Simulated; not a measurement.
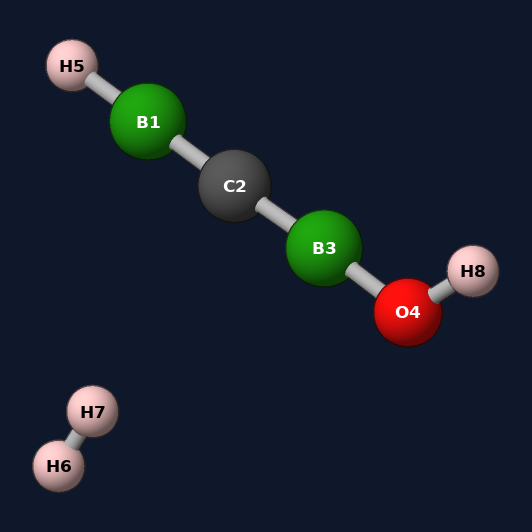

The questions are on Mulliken charges. Computed geometry: PBE0-D4/def2-TZVP optimisation. No frequency run is at hand to confirm it as a minimum. Properties computed with RKS PBE0-D4/def2-TZVP.

Which atom carries the highest charge (most positive or least negative)?

H8 (0.36 e).

And the lowest?

O4 (−0.35 e).

Give the Mulliken charges atom by atom.

```
atom  value (e)
  B1      −0.19
  C2       0.12
  B3      −0.01
  O4      −0.35
  H5       0.08
  H6      −0.01
  H7       0.01
  H8       0.36
```

Mulliken values depend strongly on the basis set and can even reverse the polarity of a bond.

Cost: the PBE0-D4/def2-TZVP run behind this (8 atoms in its input) took 41 s (wall time) on 2 threads of Arm Neoverse V2. The host was shared, so the time is rough. The program was a development build.
